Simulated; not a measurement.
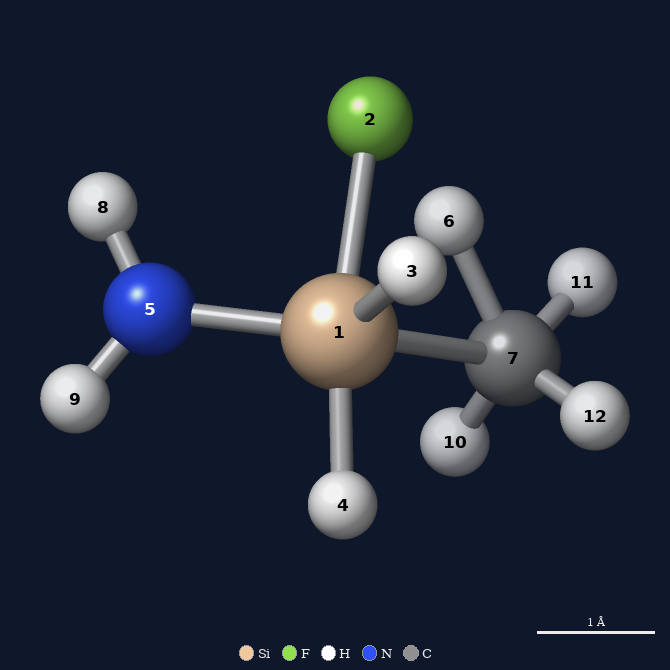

Orthographic view with a scale bar. The geometry was computed by a saddle-point search with PBE0-D4/def2-TZVP.

Give an XYZ file in the frame of the picture: x to the right, y up, z towards the viewer, origin at the mean of the atomic positions.

```xyz
12
CH8FNSi
Si  -0.23  -0.09   0.71
F    0.04   1.74  -0.03
H    0.40   0.44   1.94
H   -0.20  -1.58   0.89
N   -1.86   0.11   0.29
H    0.72   0.87  -0.50
C    1.27  -0.31  -0.76
H   -2.26   0.99   0.05
H   -2.50  -0.66   0.32
H    0.77  -1.04  -1.40
H    1.87   0.34  -1.41
H    1.98  -0.81  -0.09
```

Cost: the run behind this (12 atoms in its input) took 11 s of wall time on 4 threads of Arm Neoverse V1. The host was shared with other jobs. The program was a development build.
